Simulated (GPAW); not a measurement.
# Au chain with one Cl atom in line: one junction, four ways to compute it

The conductance of an Au chain with one Cl atom in line at zero bias, for electrons of each energy, on one geometry (GPAW), by PBE and DZP basis; PBE and SZP basis; PBE and SZ basis; LDA and DZP basis. SZ, SZP and DZP are atomic-orbital bases of growing size. The atoms stand where they were built, without relaxation. Spin–orbit coupling is left out. Both spins are treated alike.

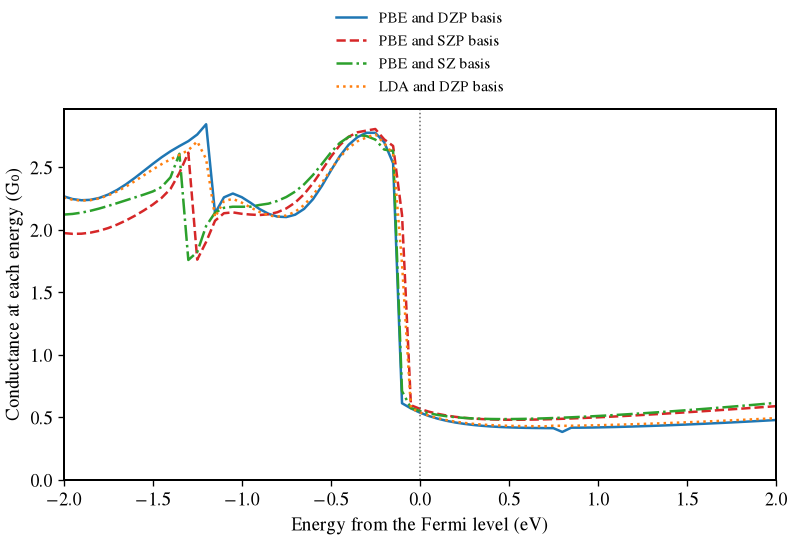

```
              run  conductance at the Fermi level (G₀ = 2e²/h)
PBE and DZP basis                                        0.539
PBE and SZP basis                                        0.569
 PBE and SZ basis                                        0.552
LDA and DZP basis                                        0.541
```

At the Fermi level the conductances lie within 6 % of each other. The largest difference from the first one anywhere in the window is 1.5 G₀. Peaks and dips narrower than the step between energies can be missed or misdrawn.

Measured cost of this study's runs, whether or not they are used above (GPAW, transmission, Au10Cl, 11 atoms, k-mesh 1×1×3, transverse mesh 1×1), all on 1 thread of Arm Neoverse N1, shared host:

| level | basis | wall time |
| --- | --- | --- |
| PBE, LCAO | dzp | 51 s |
| PBE, LCAO | szp(dzp) | 42 s |
| PBE, LCAO | sz(dzp) | 39 s |
| LDA, LCAO | dzp | 41 s |
